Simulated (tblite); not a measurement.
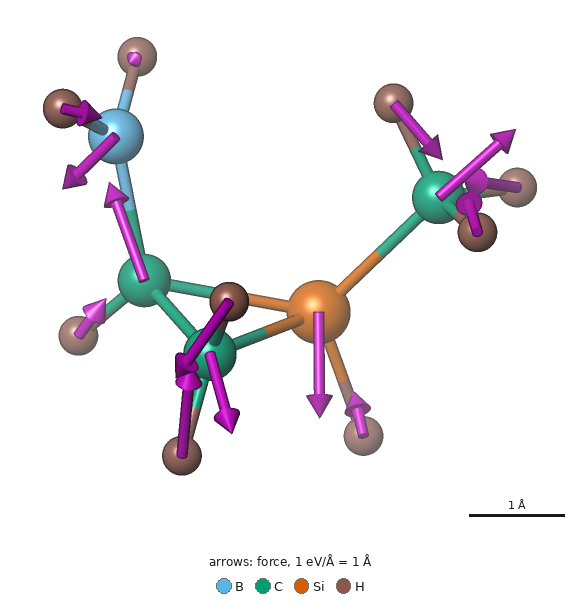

Starting geometry of C3H9BSi with the computed forces as purple arrows. Style: ball-and-stick. Shown face on.

The calculation used GFN2-xTB geometry optimisation, gas phase (tblite). 

> Is this structure relaxed? If not, where do the atoms go?

It isn't relaxed: the largest force vector, on an H atom, is 1.17 eV/Å. The final displacements follow the starting forces only in part (cosine between the two patterns 0.31). The atom that moves furthest after the best rigid fit is an H atom (0.94 Å). Largest moves by element: H 0.94 Å, Si 0.34 Å, B 0.20 Å, C 0.19 Å. Near-neighbour distances that change, for instance: B–C 1.582 → 1.514 Å, C–C 1.500 → 1.543 Å, C–Si 1.899 → 1.936 Å, C–H 1.118 → 1.086 Å. Bond angles that change, for instance: C–Si–C 107.1° → 120.9°, C–Si–H 104.7° → 118.4°, H–C–H 119.8° → 111.4°. Among other motions, torsion angles change about B–C by about 60°. After 105 geometry steps the energy has fallen by 75.2 kJ/mol.

The GFN2-xTB geometry optimisation behind this (14 atoms in its input) needed 0.9 s of wall time on one thread of Arm Neoverse N1, with a peak memory of 0.18 GiB. The host was shared, so the time is rough.
